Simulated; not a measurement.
# Random alloy of the zinc-blende GaAs-AlAs line, x = 0.25 (64 atoms), relaxed: mesh and functional compared

Which bonds does the relaxation leave, and how do the Kohn-Sham gap, forces and pressure change with k-mesh and functional?

Calculated with an electronic-structure code: Kohn-Sham DFT, PBE, PAW (set soft_2), plane waves; cutoff 420 eV, Γ point, fermi-dirac smearing of 0.025 eV.

**The cell**

The cell holds 64 atoms: 24 Ga, 32 As and 8 Al. Cell: a = 11.490 Å, b = 11.490 Å, c = 11.490 Å, α = 90.0°, β = 90.0°, γ = 90.0°. It derives from GaAs (zinc-blende GaAs-AlAs) and AlAs, repeated 2×2×2. Zinc-blende GaAs-AlAs: 64 atoms, 8 of 32 Ga sites given to Al at random, cell and internal coordinates interpolated linearly between the end members (Vegard's rule); not relaxed, displaced by a Gaussian of 0.02 Å. Lattice constants are starting values near those of PBE.

Cell and atoms were relaxed with PBE. The walk converged after 3 steps by the program's count, with a largest force component of 0.00602 eV/Å; it began at an r.m.s. force component of 0.22 eV/Å. The edges went from 11.490, 11.490, 11.490 to 11.488, 11.489, 11.489 Å, and the volume from 23.702 to 23.692 Å³ an atom (-0.0 %).

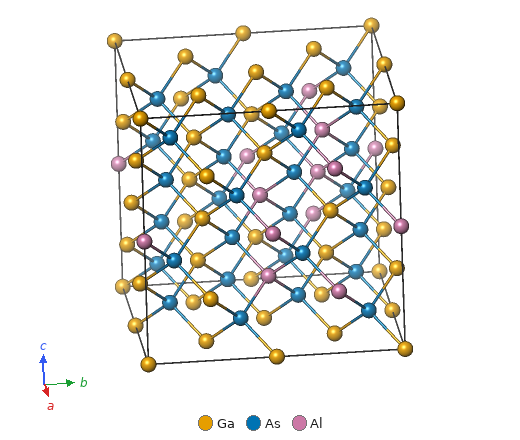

The relaxed cell. Bonds to atoms that aren't drawn are left out. Some periodic images of atoms are drawn too.

The input of the reference single point:

```yaml
crystal:
  lattice:
    - [11.48798, -0.0006, 0.00059]
    - [-0.0006, 11.48876, -0.001]
    - [0.00059, -0.001, 11.48873]
  atoms:
    - { symbol: Ga, position: [0.00013, 9.0e-05, 0.00017] }
    - { symbol: As, position: [0.12514, 0.12524, 0.12515] }
    - { symbol: Ga, position: [9.0e-05, 0.25026, 0.25012] }
    - { symbol: As, position: [0.12468, 0.37562, 0.37557] }
    [... 58 atom lines left out ...]
    - { symbol: Ga, position: [0.7504, 0.74993, 0.50026] }
    - { symbol: As, position: [0.87591, 0.87517, 0.62502] }
kpoints:
  mp_grid: { grid: [1, 1, 1] }
hamiltonian:
  xc: pbe
scf:
  occupations: { method: fermi_dirac, width: 0.025 }
output:
  forces: true
  stress: true
  populations: true
  dos:
    method: { smearing: { sigma: 0.08 } }
    de: 0.05
    projected: { site_lists: { Al: [Al], As: [As], Ga: [Ga] } }
  eigenvalues: true
  write_density: true
  write_potential: true
  volumetric_format: npy
```

**Bonds after relaxation**

Bonds by pair of elements; cutoffs follow the first minimum of g(r), held within bounds set by covalent radii, and pairs that aren't listed don't count as bonded:

```
pair A-B  cutoff (Å)  bonds  mean length (Å)  spread (Å)  shortest (Å)  B about A  A about B
   As-Ga        2.88     96             2.49       0.001          2.49          3          4
   As-Al        2.88     32             2.48       0.001          2.48          1          4
```

How many atoms have how many bonded neighbours:

| element | mean | 4 |
| --- | --- | --- |
| Al | 4 | 8 |
| As | 4 | 32 |
| Ga | 4 | 24 |

**Levels of theory**

Single points at the relaxed geometry:

| functional | k-mesh | Kohn-Sham gap (eV) | pressure (GPa) | r.m.s. force component (eV/Å) | SCF cycles | time |
| --- | --- | --- | --- | --- | --- | --- |
| PBE | 1×1×1 | 0.505 | 0.01 | 0.002 | 9 | 99 s |
| PBE | 2×2×2 | 0.519 | -0.13 | 0.005 | 9 | 9.9 min |
| HSE06 | 1×1×1 | 1.416 | -2.00 | 0.014 | 24 | 23 min |
| r2SCAN | 1×1×1 | 0.996 | -2.47 | 0.019 | 9 | 2.3 min |
| PBEsol | 1×1×1 | 0.429 | -2.58 | 0.025 | 8 | 57 s |

The gap is that between the highest filled and lowest empty Kohn-Sham level on the run's k-points. Cutoffs: 420 eV for PBE, HSE06 and PBEsol; 500 eV for r2SCAN. Times come from shared hosts and are rough.

**Findings**

The Kohn-Sham gap is 0.50 eV with PBE on the 1×1×1 mesh and 0.52 eV on 2×2×2. On the 1×1×1 mesh HSE06 changes the gap by +0.91 eV against PBE. Carrying that shift over to the 2×2×2 mesh gives 0.52 + 0.91 = 1.43 eV, an estimate that takes the shift to be alike at all k-points. On the reference's mesh the gap changes with r2SCAN by +0.49 eV and PBEsol by -0.08 eV. Against the reference the pressure changes with HSE06 by -2.0 GPa, r2SCAN by -2.5 GPa and PBEsol by -2.6 GPa; a negative change means a smaller volume than PBE would take. The denser mesh moves the energy by -84.7 meV/atom and the pressure by -0.14 GPa, so the reference mesh, on which the relaxation ran, isn't converged.

Limits: All single points share the geometry relaxed with PBE. One random arrangement of the atoms on their sites. In some runs the program notes that it cut back its work space to fit the memory limit, the exchange threshold is loose for the stress and the SCF threshold is loose for the stress. Spin–orbit coupling is left out; it splits the top valence bands of compounds with Ge, As, Se, Sb or Te and narrows their gaps.

Wall times in the study that this comes from, which may hold more runs than are used here (AlGa3As4, 64 atoms), all on 4 threads of Intel Xeon at 2.50GHz (Skylake/Cascade Lake), shared host:

| run | level | k-mesh | cutoff | wall time |
| --- | --- | --- | --- | --- |
| SCF | PBE | 1×1×1 | 420 eV | 70 s |
| cell relaxation | PBE | 1×1×1 | 420 eV | 4.3 min |
| SCF and DOS | PBE | 1×1×1 | 420 eV | 99 s |
| SCF and DOS | PBE | 2×2×2 | 420 eV | 9.9 min |
| SCF and DOS | HSE06 | 1×1×1 | 420 eV | 23 min |
| SCF and DOS | r2SCAN | 1×1×1 | 500 eV | 2.3 min |
| SCF and DOS | PBEsol | 1×1×1 | 420 eV | 57 s |

[Logs are printed without paths, hosts, clocks, repeated set-up lines and the standing remarks that a program may print on its own settings, such as how far it seeks lower states.]

[Hosts, paths, dates, database ids (printed as entryN), source tags and the programs' standing remarks are cut or masked in the printed files.]
